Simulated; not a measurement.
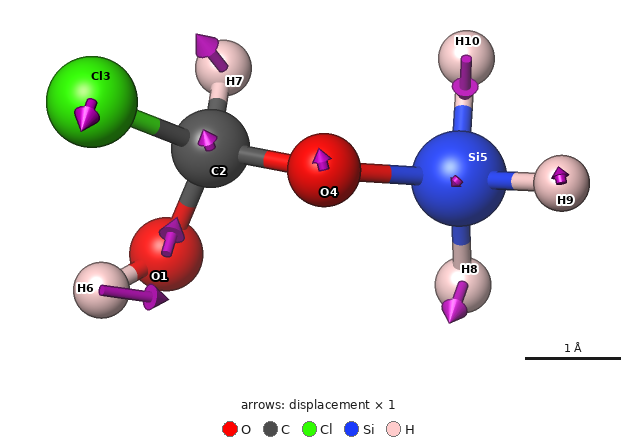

A relaxation of CH5ClO2Si (coarse preliminary run). The starting structure is drawn; purple arrows show the displacements, at their true length. The two geometries are superimposed by the best rigid fit.

A ball-and-stick model, seen at a tilt.

The start comes from a force field.

The calculation used RKS PBE-D4/def2-SVP. Set-up: force threshold 0.03 eV/Å; at most 200 steps.

> Atoms of which element are displaced furthest, and by how much?

Hydrogen: up to 0.85 Å, against 0.49 Å for oxygen.

> Describe the change and its energy.

The atom that moves furthest after the best rigid fit is H6 (0.85 Å). Largest moves by element: H 0.85 Å, O 0.49 Å, Cl 0.44 Å, C 0.25 Å, Si 0.12 Å. Among the contacts that change: C2–Cl3 1.765 → 1.835 Å, Si5–H8 1.447 → 1.503 Å, O4–Si5 1.655 → 1.706 Å, C2–O4 1.413 → 1.384 Å. Among the angles between lasting bonds that change: O1–C2–H7 112.2° → 107.0°, O4–Si5–H10 105.1° → 110.3°, O1–C2–Cl3 106.0° → 111.1°. Among other motions, groups turn about C2–O4 by about 35°, O1–C2 by about 35°. After 13 accepted moves (15 points after the start) the energy has fallen by 7.67 kcal/mol. Largest force component: 1.4 eV/Å at the start, 0.024 eV/Å at the end. The line search rejected the trial steps at points 8, 9 of the run, counted from 0. The forces were under the threshold at step 10 (counted from 0), but the run went on from there. Cost: 20 s on 4 threads of Arm Neoverse V1 (shared host).
